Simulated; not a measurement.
**Molecular dynamics of C₂H₉FN₂OSi (part 1 of 3)**

System: C₂H₉FN₂OSi.
Method: RKS PBE0-D4/STO-3G.

It belongs to a series of runs on one base structure; here: dynamics from the start. Figures and captions count atoms from 1; the log counts them from 0 in places.

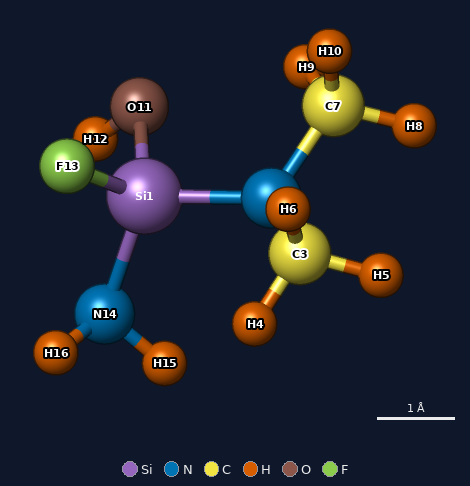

Figure 1. The input geometry (ball-and-stick view, seen at a tilt; atoms are numbered from 1 in the order of the input). Bond lengths as drawn: C–H 1.10 to 1.11 Å, C–N 1.48 Å, F–Si 1.63 Å, H–N 1.04 Å, H–O 1.01 Å, N–Si 1.74 to 1.75 Å and O–Si 1.69 Å.

The input:
```yaml
crystal:
  periodic: [false, false, false]
  atoms:
    - { symbol: Si, position_ang: [0.07455, -0.172487, 0.062946] }
    - { symbol: "N", position_ang: [0.051012, -0.33713, 1.797193] }
    - { symbol: C, position_ang: [-1.238186, -0.280873, 2.513721] }
    - { symbol: H, position_ang: [-2.017901, -0.786047, 1.921077] }
    - { symbol: H, position_ang: [-1.160703, -0.801854, 3.484176] }
    - { symbol: H, position_ang: [-1.587873, 0.751193, 2.722676] }
    - { symbol: C, position_ang: [1.15919, 0.257557, 2.571445] }
    - { symbol: H, position_ang: [1.332173, -0.311366, 3.50206] }
    - { symbol: H, position_ang: [2.07416, 0.218061, 1.958782] }
    - { symbol: H, position_ang: [0.979631, 1.313686, 2.857485] }
    - { symbol: O, position_ang: [1.704889, 0.038961, -0.332755] }
    - { symbol: H, position_ang: [1.837676, -0.550777, -1.145711] }
    - { symbol: F, position_ang: [-0.792696, 1.103387, -0.459153] }
    - { symbol: "N", position_ang: [-0.572096, -1.582563, -0.743498] }
    - { symbol: H, position_ang: [-0.666142, -2.405267, -0.113128] }
    - { symbol: H, position_ang: [-1.513085, -1.430082, -1.162116] }
basis:
  gaussian: { orbitals: STO-3G }
hamiltonian:
  xc: pbe0
  dispersion: d4
md:
  timestep: 0.5
  n_steps: 223
  ensemble: nvt_langevin
  temperature: 1000.0
  initial_velocities: maxwell_boltzmann
  seed: 962491
  friction: 0.05
  masses: [{ species: H, mass: 3.016 }]
```

Run on 1 thread of Arm Neoverse V2, 24 GiB of memory available, shared host.

Launch command:
```bash
dft run input.yaml --threads 1 --pin off --max-ram 2048MiB --backend cpu --events-out ev --progress --plain --runs-dir out
```

The program's output:
```
Engine: dft, aarch64-unknown-linux-gnu
Functional definition: PBE0
  parameter a = 0.25
  parameter kappa = 0.804
  parameter beta = 0.06672455060314922
  exchange = (1 - a)*pbe_x(kappa = kappa, mu = beta*pi^2/3) + a*exact_x
  correlation = pbe_c(beta = beta)
713 factors; integrals over basis functions are off by at most 1.2e-5 eV
mean field evaluation 1: about -17603.1903 eV, gradient 3.3e1 eV
mean field evaluation 2: about -17604.4839 eV, gradient 2.8e1 eV
mean field evaluation 4: about -17606.8200 eV, gradient 8.3e-1 eV
mean field evaluation 8: about -17606.7862 eV, gradient 2.9e-2 eV
mean field -17606.78616232 eV, -647.0374571571 hartree, gradient 2.0e-5 eV, S^2 0.000000; 0 other end points of the search recorded, 0 dependent functions left out
the calculation of the forces begins
reference -17606.78618407 eV, -647.0374579562 hartree; 33, 33 occupied and 15, 15 virtual orbitals, 713 factors
md step     0: t =     0.00 fs  T =   937.5 K  F+E_penalty+E_count = -17607.11106931 eV  E_kin = 1.938900 eV  (22 SCF iters)
these checks for a lower state are left out or cut short: starts, cluster_reference, orbital_swaps, neighbouring_geometries, increment
713 factors; integrals over basis functions are off by at most 1.2e-5 eV
mean field evaluation 16: about -17606.7995 eV, gradient 5.1e-3 eV
mean field -17606.76337023 eV, -647.0366195631 hartree, gradient 1.5e-5 eV, S^2 0.000000; 0 other end points of the search recorded, 0 dependent functions left out
the calculation of the forces begins
reference -17606.76339197 eV, -647.0366203620 hartree; 33, 33 occupied and 15, 15 virtual orbitals, 713 factors
md step     1: t =     0.50 fs  T =  1039.1 K  F+E_penalty+E_count = -17607.08830721 eV  E_kin = 2.148964 eV  (25 SCF iters)
[... from here on the SCF iterations and repeated set-up lines of each step are left out, up to the last step ...]
md step     2: t =     1.00 fs  T =  1030.2 K  F+E_penalty+E_count = -17607.01631375 eV  E_kin = 2.130721 eV  (25 SCF iters)
md step     3: t =     1.50 fs  T =  1007.4 K  F+E_penalty+E_count = -17606.90045029 eV  E_kin = 2.083394 eV  (25 SCF iters)
md step     4: t =     2.00 fs  T =   842.8 K  F+E_penalty+E_count = -17606.76040931 eV  E_kin = 1.743142 eV  (26 SCF iters)
md step     5: t =     2.50 fs  T =   774.3 K  F+E_penalty+E_count = -17606.62439601 eV  E_kin = 1.601479 eV  (26 SCF iters)
md step     6: t =     3.00 fs  T =   709.2 K  F+E_penalty+E_count = -17606.51761379 eV  E_kin = 1.466681 eV  (26 SCF iters)
md step     7: t =     3.50 fs  T =   638.8 K  F+E_penalty+E_count = -17606.45890973 eV  E_kin = 1.321191 eV  (26 SCF iters)
md step     8: t =     4.00 fs  T =   598.2 K  F+E_penalty+E_count = -17606.43386914 eV  E_kin = 1.237129 eV  (26 SCF iters)
md step     9: t =     4.50 fs  T =   674.4 K  F+E_penalty+E_count = -17606.43375335 eV  E_kin = 1.394812 eV  (26 SCF iters)
md step    10: t =     5.00 fs  T =   610.8 K  F+E_penalty+E_count = -17606.45335925 eV  E_kin = 1.263230 eV  (26 SCF iters)
md step    11: t =     5.50 fs  T =   685.3 K  F+E_penalty+E_count = -17606.47299869 eV  E_kin = 1.417339 eV  (26 SCF iters)
md step    12: t =     6.00 fs  T =   740.9 K  F+E_penalty+E_count = -17606.48480972 eV  E_kin = 1.532207 eV  (26 SCF iters)
md step    13: t =     6.50 fs  T =   670.3 K  F+E_penalty+E_count = -17606.48621766 eV  E_kin = 1.386300 eV  (26 SCF iters)
md step    14: t =     7.00 fs  T =   628.8 K  F+E_penalty+E_count = -17606.48217912 eV  E_kin = 1.300368 eV  (26 SCF iters)
md step    15: t =     7.50 fs  T =   679.1 K  F+E_penalty+E_count = -17606.46110448 eV  E_kin = 1.404446 eV  (26 SCF iters)
md step    16: t =     8.00 fs  T =   633.0 K  F+E_penalty+E_count = -17606.41132678 eV  E_kin = 1.309076 eV  (26 SCF iters)
md step    17: t =     8.50 fs  T =   609.3 K  F+E_penalty+E_count = -17606.35355184 eV  E_kin = 1.260068 eV  (23 SCF iters)
md step    18: t =     9.00 fs  T =   531.5 K  F+E_penalty+E_count = -17606.29167276 eV  E_kin = 1.099161 eV  (26 SCF iters)
md step    19: t =     9.50 fs  T =   503.1 K  F+E_penalty+E_count = -17606.22794590 eV  E_kin = 1.040491 eV  (26 SCF iters)
md step    20: t =    10.00 fs  T =   603.3 K  F+E_penalty+E_count = -17606.16699165 eV  E_kin = 1.247677 eV  (26 SCF iters)
md step    21: t =    10.50 fs  T =   533.7 K  F+E_penalty+E_count = -17606.12479551 eV  E_kin = 1.103875 eV  (26 SCF iters)
md step    22: t =    11.00 fs  T =   610.8 K  F+E_penalty+E_count = -17606.09946934 eV  E_kin = 1.263274 eV  (25 SCF iters)
md step    23: t =    11.50 fs  T =   620.5 K  F+E_penalty+E_count = -17606.08484816 eV  E_kin = 1.283222 eV  (25 SCF iters)
md step    24: t =    12.00 fs  T =   659.8 K  F+E_penalty+E_count = -17606.08478004 eV  E_kin = 1.364526 eV  (25 SCF iters)
md step    25: t =    12.50 fs  T =   633.6 K  F+E_penalty+E_count = -17606.11072936 eV  E_kin = 1.310450 eV  (25 SCF iters)
md step    26: t =    13.00 fs  T =   702.0 K  F+E_penalty+E_count = -17606.16437099 eV  E_kin = 1.451889 eV  (25 SCF iters)
md step    27: t =    13.50 fs  T =   807.9 K  F+E_penalty+E_count = -17606.23278169 eV  E_kin = 1.670906 eV  (26 SCF iters)
md step    28: t =    14.00 fs  T =   838.7 K  F+E_penalty+E_count = -17606.30255844 eV  E_kin = 1.734667 eV  (26 SCF iters)
md step    29: t =    14.50 fs  T =   911.6 K  F+E_penalty+E_count = -17606.35432353 eV  E_kin = 1.885342 eV  (26 SCF iters)
md step    30: t =    15.00 fs  T =   946.7 K  F+E_penalty+E_count = -17606.37754670 eV  E_kin = 1.957858 eV  (26 SCF iters)
md step    31: t =    15.50 fs  T =  1045.8 K  F+E_penalty+E_count = -17606.36036921 eV  E_kin = 2.162933 eV  (26 SCF iters)
md step    32: t =    16.00 fs  T =  1031.1 K  F+E_penalty+E_count = -17606.29959577 eV  E_kin = 2.132377 eV  (26 SCF iters)
md step    33: t =    16.50 fs  T =  1026.8 K  F+E_penalty+E_count = -17606.21204160 eV  E_kin = 2.123600 eV  (25 SCF iters, 3 dispersion substeps)
md step    34: t =    17.00 fs  T =  1000.8 K  F+E_penalty+E_count = -17606.12609809 eV  E_kin = 2.069772 eV  (26 SCF iters, 3 dispersion substeps)
md step    35: t =    17.50 fs  T =   924.3 K  F+E_penalty+E_count = -17606.05129281 eV  E_kin = 1.911670 eV  (23 SCF iters, 3 dispersion substeps)
md step    36: t =    18.00 fs  T =   898.4 K  F+E_penalty+E_count = -17605.97400908 eV  E_kin = 1.858133 eV  (26 SCF iters, 3 dispersion substeps)
md step    37: t =    18.50 fs  T =   907.5 K  F+E_penalty+E_count = -17605.89524379 eV  E_kin = 1.876755 eV  (26 SCF iters, 3 dispersion substeps)
md step    38: t =    19.00 fs  T =   946.3 K  F+E_penalty+E_count = -17605.82874264 eV  E_kin = 1.957142 eV  (26 SCF iters, 3 dispersion substeps)
md step    39: t =    19.50 fs  T =   925.0 K  F+E_penalty+E_count = -17605.77272565 eV  E_kin = 1.913105 eV  (26 SCF iters, 3 dispersion substeps)
md step    40: t =    20.00 fs  T =   889.5 K  F+E_penalty+E_count = -17605.72081743 eV  E_kin = 1.839678 eV  (26 SCF iters, 3 dispersion substeps)
md step    41: t =    20.50 fs  T =   877.0 K  F+E_penalty+E_count = -17605.65853274 eV  E_kin = 1.813801 eV  (26 SCF iters, 3 dispersion substeps)
md step    42: t =    21.00 fs  T =   852.7 K  F+E_penalty+E_count = -17605.58733372 eV  E_kin = 1.763564 eV  (26 SCF iters, 3 dispersion substeps)
md step    43: t =    21.50 fs  T =   807.9 K  F+E_penalty+E_count = -17605.54396905 eV  E_kin = 1.670925 eV  (27 SCF iters, 3 dispersion substeps)
md step    44: t =    22.00 fs  T =   861.0 K  F+E_penalty+E_count = -17605.54122009 eV  E_kin = 1.780783 eV  (26 SCF iters, 3 dispersion substeps)
md step    45: t =    22.50 fs  T =   845.9 K  F+E_penalty+E_count = -17605.57087608 eV  E_kin = 1.749501 eV  (26 SCF iters, 3 dispersion substeps)
md step    46: t =    23.00 fs  T =   868.3 K  F+E_penalty+E_count = -17605.60552228 eV  E_kin = 1.795715 eV  (25 SCF iters, 3 dispersion substeps)
md step    47: t =    23.50 fs  T =   874.5 K  F+E_penalty+E_count = -17605.61019219 eV  E_kin = 1.808687 eV  (25 SCF iters, 3 dispersion substeps)
md step    48: t =    24.00 fs  T =   807.0 K  F+E_penalty+E_count = -17605.59131496 eV  E_kin = 1.668903 eV  (25 SCF iters, 3 dispersion substeps)
md step    49: t =    24.50 fs  T =   763.4 K  F+E_penalty+E_count = -17605.55394920 eV  E_kin = 1.578927 eV  (26 SCF iters, 3 dispersion substeps)
md step    50: t =    25.00 fs  T =   845.9 K  F+E_penalty+E_count = -17605.51284526 eV  E_kin = 1.749484 eV  (26 SCF iters, 3 dispersion substeps)
md step    51: t =    25.50 fs  T =   817.0 K  F+E_penalty+E_count = -17605.47937078 eV  E_kin = 1.689612 eV  (25 SCF iters, 3 dispersion substeps)
md step    52: t =    26.00 fs  T =   799.2 K  F+E_penalty+E_count = -17605.46439134 eV  E_kin = 1.652873 eV  (25 SCF iters, 3 dispersion substeps)
md step    53: t =    26.50 fs  T =   799.2 K  F+E_penalty+E_count = -17605.47046223 eV  E_kin = 1.652921 eV  (23 SCF iters, 3 dispersion substeps)
md step    54: t =    27.00 fs  T =   919.3 K  F+E_penalty+E_count = -17605.47899280 eV  E_kin = 1.901352 eV  (26 SCF iters, 3 dispersion substeps)
md step    55: t =    27.50 fs  T =   960.7 K  F+E_penalty+E_count = -17605.46658011 eV  E_kin = 1.986898 eV  (26 SCF iters, 3 dispersion substeps)
md step    56: t =    28.00 fs  T =   958.4 K  F+E_penalty+E_count = -17605.42925044 eV  E_kin = 1.982225 eV  (26 SCF iters, 3 dispersion substeps)
md step    57: t =    28.50 fs  T =   911.8 K  F+E_penalty+E_count = -17605.39226233 eV  E_kin = 1.885750 eV  (26 SCF iters, 3 dispersion substeps)
md step    58: t =    29.00 fs  T =   885.7 K  F+E_penalty+E_count = -17605.36694488 eV  E_kin = 1.831847 eV  (26 SCF iters, 3 dispersion substeps)
md step    59: t =    29.50 fs  T =   902.4 K  F+E_penalty+E_count = -17605.35569306 eV  E_kin = 1.866299 eV  (26 SCF iters, 3 dispersion substeps)
md step    60: t =    30.00 fs  T =   877.7 K  F+E_penalty+E_count = -17605.35631524 eV  E_kin = 1.815149 eV  (27 SCF iters, 3 dispersion substeps)
md step    61: t =    30.50 fs  T =   894.4 K  F+E_penalty+E_count = -17605.37304714 eV  E_kin = 1.849721 eV  (26 SCF iters, 3 dispersion substeps)
md step    62: t =    31.00 fs  T =   916.4 K  F+E_penalty+E_count = -17605.41277770 eV  E_kin = 1.895295 eV  (26 SCF iters, 3 dispersion substeps)
md step    63: t =    31.50 fs  T =   807.6 K  F+E_penalty+E_count = -17605.47444774 eV  E_kin = 1.670224 eV  (27 SCF iters, 3 dispersion substeps)
md step    64: t =    32.00 fs  T =   808.2 K  F+E_penalty+E_count = -17605.56380881 eV  E_kin = 1.671439 eV  (26 SCF iters, 3 dispersion substeps)
md step    65: t =    32.50 fs  T =   886.9 K  F+E_penalty+E_count = -17605.66507841 eV  E_kin = 1.834300 eV  (25 SCF iters)
md step    66: t =    33.00 fs  T =   933.9 K  F+E_penalty+E_count = -17605.75967979 eV  E_kin = 1.931377 eV  (26 SCF iters)
md step    67: t =    33.50 fs  T =  1087.8 K  F+E_penalty+E_count = -17605.84153884 eV  E_kin = 2.249710 eV  (26 SCF iters)
md step    68: t =    34.00 fs  T =  1194.7 K  F+E_penalty+E_count = -17605.89654100 eV  E_kin = 2.470794 eV  (26 SCF iters, 3 dispersion substeps)
md step    69: t =    34.50 fs  T =  1048.0 K  F+E_penalty+E_count = -17605.90603327 eV  E_kin = 2.167505 eV  (26 SCF iters, 3 dispersion substeps)
md step    70: t =    35.00 fs  T =  1102.6 K  F+E_penalty+E_count = -17605.87184229 eV  E_kin = 2.280425 eV  (26 SCF iters, 3 dispersion substeps)
md step    71: t =    35.50 fs  T =  1031.5 K  F+E_penalty+E_count = -17605.79357739 eV  E_kin = 2.133379 eV  (23 SCF iters, 3 dispersion substeps)
md step    72: t =    36.00 fs  T =   996.9 K  F+E_penalty+E_count = -17605.68648905 eV  E_kin = 2.061757 eV  (26 SCF iters, 3 dispersion substeps)
md step    73: t =    36.50 fs  T =   886.8 K  F+E_penalty+E_count = -17605.56911326 eV  E_kin = 1.834014 eV  (26 SCF iters, 3 dispersion substeps)
md step    74: t =    37.00 fs  T =   804.5 K  F+E_penalty+E_count = -17605.45630512 eV  E_kin = 1.663920 eV  (26 SCF iters, 3 dispersion substeps)
md step    75: t =    37.50 fs  T =   771.6 K  F+E_penalty+E_count = -17605.36683556 eV  E_kin = 1.595826 eV  (26 SCF iters, 3 dispersion substeps)
md step    76: t =    38.00 fs  T =   682.8 K  F+E_penalty+E_count = -17605.31877945 eV  E_kin = 1.412121 eV  (26 SCF iters, 3 dispersion substeps)
md step    77: t =    38.50 fs  T =   676.6 K  F+E_penalty+E_count = -17605.32307836 eV  E_kin = 1.399358 eV  (26 SCF iters, 3 dispersion substeps)
md step    78: t =    39.00 fs  T =   742.2 K  F+E_penalty+E_count = -17605.37106811 eV  E_kin = 1.535008 eV  (26 SCF iters, 3 dispersion substeps)
md step    79: t =    39.50 fs  T =   958.3 K  F+E_penalty+E_count = -17605.43604658 eV  E_kin = 1.981833 eV  (26 SCF iters, 3 dispersion substeps)
md step    80: t =    40.00 fs  T =   917.6 K  F+E_penalty+E_count = -17605.48911118 eV  E_kin = 1.897715 eV  (26 SCF iters, 3 dispersion substeps)
md step    81: t =    40.50 fs  T =  1038.1 K  F+E_penalty+E_count = -17605.51403275 eV  E_kin = 2.147032 eV  (26 SCF iters, 3 dispersion substeps)
md step    82: t =    41.00 fs  T =  1010.8 K  F+E_penalty+E_count = -17605.51286324 eV  E_kin = 2.090425 eV  (25 SCF iters, 3 dispersion substeps)
md step    83: t =    41.50 fs  T =  1042.1 K  F+E_penalty+E_count = -17605.51476251 eV  E_kin = 2.155271 eV  (25 SCF iters, 3 dispersion substeps)
md step    84: t =    42.00 fs  T =  1060.8 K  F+E_penalty+E_count = -17605.51420735 eV  E_kin = 2.193819 eV  (25 SCF iters, 3 dispersion substeps)
md step    85: t =    42.50 fs  T =   991.5 K  F+E_penalty+E_count = -17605.50866763 eV  E_kin = 2.050507 eV  (27 SCF iters, 3 dispersion substeps)
md step    86: t =    43.00 fs  T =  1010.5 K  F+E_penalty+E_count = -17605.50717265 eV  E_kin = 2.089813 eV  (26 SCF iters, 3 dispersion substeps)
md step    87: t =    43.50 fs  T =  1007.3 K  F+E_penalty+E_count = -17605.50392874 eV  E_kin = 2.083316 eV  (26 SCF iters, 3 dispersion substeps)
md step    88: t =    44.00 fs  T =  1136.6 K  F+E_penalty+E_count = -17605.48597084 eV  E_kin = 2.350757 eV  (26 SCF iters, 3 dispersion substeps)
md step    89: t =    44.50 fs  T =  1176.6 K  F+E_penalty+E_count = -17605.42752965 eV  E_kin = 2.433304 eV  (23 SCF iters, 3 dispersion substeps)
md step    90: t =    45.00 fs  T =  1183.7 K  F+E_penalty+E_count = -17605.33219516 eV  E_kin = 2.447996 eV  (26 SCF iters, 3 dispersion substeps)
md step    91: t =    45.50 fs  T =  1081.8 K  F+E_penalty+E_count = -17605.23393467 eV  E_kin = 2.237241 eV  (26 SCF iters, 3 dispersion substeps)
md step    92: t =    46.00 fs  T =  1035.8 K  F+E_penalty+E_count = -17605.14391816 eV  E_kin = 2.142196 eV  (26 SCF iters, 3 dispersion substeps)
md step    93: t =    46.50 fs  T =   956.4 K  F+E_penalty+E_count = -17605.08403311 eV  E_kin = 1.977900 eV  (26 SCF iters, 3 dispersion substeps)
md step    94: t =    47.00 fs  T =   913.1 K  F+E_penalty+E_count = -17605.06437127 eV  E_kin = 1.888398 eV  (26 SCF iters, 3 dispersion substeps)
md step    95: t =    47.50 fs  T =  1106.3 K  F+E_penalty+E_count = -17605.07091623 eV  E_kin = 2.287965 eV  (26 SCF iters, 3 dispersion substeps)
md step    96: t =    48.00 fs  T =  1134.6 K  F+E_penalty+E_count = -17605.11194021 eV  E_kin = 2.346579 eV  (26 SCF iters, 3 dispersion substeps)
md step    97: t =    48.50 fs  T =  1197.8 K  F+E_penalty+E_count = -17605.18443563 eV  E_kin = 2.477159 eV  (25 SCF iters, 3 dispersion substeps)
md step    98: t =    49.00 fs  T =  1358.7 K  F+E_penalty+E_count = -17605.25101464 eV  E_kin = 2.809964 eV  (25 SCF iters, 3 dispersion substeps)
md step    99: t =    49.50 fs  T =  1448.6 K  F+E_penalty+E_count = -17605.29644936 eV  E_kin = 2.995836 eV  (25 SCF iters, 3 dispersion substeps)
md step   100: t =    50.00 fs  T =  1432.8 K  F+E_penalty+E_count = -17605.32403287 eV  E_kin = 2.963355 eV  (25 SCF iters, 3 dispersion substeps)
md step   101: t =    50.50 fs  T =  1363.5 K  F+E_penalty+E_count = -17605.33373019 eV  E_kin = 2.819833 eV  (25 SCF iters, 3 dispersion substeps)
md step   102: t =    51.00 fs  T =  1280.8 K  F+E_penalty+E_count = -17605.31437519 eV  E_kin = 2.648924 eV  (25 SCF iters, 3 dispersion substeps)
md step   103: t =    51.50 fs  T =  1184.1 K  F+E_penalty+E_count = -17605.24999244 eV  E_kin = 2.448848 eV  (25 SCF iters, 3 dispersion substeps)
md step   104: t =    52.00 fs  T =  1157.9 K  F+E_penalty+E_count = -17605.15423968 eV  E_kin = 2.394636 eV  (25 SCF iters, 3 dispersion substeps)
md step   105: t =    52.50 fs  T =  1120.8 K  F+E_penalty+E_count = -17605.06160127 eV  E_kin = 2.317936 eV  (26 SCF iters, 3 dispersion substeps)
md step   106: t =    53.00 fs  T =  1068.2 K  F+E_penalty+E_count = -17604.98796207 eV  E_kin = 2.209163 eV  (26 SCF iters, 3 dispersion substeps)
md step   107: t =    53.50 fs  T =  1024.0 K  F+E_penalty+E_count = -17604.95973871 eV  E_kin = 2.117847 eV  (23 SCF iters, 3 dispersion substeps)
md step   108: t =    54.00 fs  T =  1016.9 K  F+E_penalty+E_count = -17605.00494234 eV  E_kin = 2.103131 eV  (26 SCF iters, 3 dispersion substeps)
md step   109: t =    54.50 fs  T =  1067.4 K  F+E_penalty+E_count = -17605.10087423 eV  E_kin = 2.207523 eV  (25 SCF iters, 3 dispersion substeps)
md step   110: t =    55.00 fs  T =  1020.2 K  F+E_penalty+E_count = -17605.23127940 eV  E_kin = 2.109960 eV  (25 SCF iters, 3 dispersion substeps)
md step   111: t =    55.50 fs  T =   979.0 K  F+E_penalty+E_count = -17605.39148640 eV  E_kin = 2.024644 eV  (25 SCF iters, 3 dispersion substeps)
md step   112: t =    56.00 fs  T =  1057.7 K  F+E_penalty+E_count = -17605.56747813 eV  E_kin = 2.187487 eV  (26 SCF iters, 3 dispersion substeps)
md step   113: t =    56.50 fs  T =  1126.7 K  F+E_penalty+E_count = -17605.72260561 eV  E_kin = 2.330124 eV  (26 SCF iters, 3 dispersion substeps)
md step   114: t =    57.00 fs  T =  1196.5 K  F+E_penalty+E_count = -17605.83193223 eV  E_kin = 2.474529 eV  (26 SCF iters, 3 dispersion substeps)
md step   115: t =    57.50 fs  T =  1099.8 K  F+E_penalty+E_count = -17605.88219577 eV  E_kin = 2.274649 eV  (26 SCF iters, 3 dispersion substeps)
md step   116: t =    58.00 fs  T =  1058.2 K  F+E_penalty+E_count = -17605.86410948 eV  E_kin = 2.188440 eV  (26 SCF iters, 3 dispersion substeps)
```

The PBE0-D4/STO-3G dynamics run behind this (16 atoms in its input) took 15 min of wall time on one thread of Arm Neoverse V2. The machine was shared, and the program was a development build.
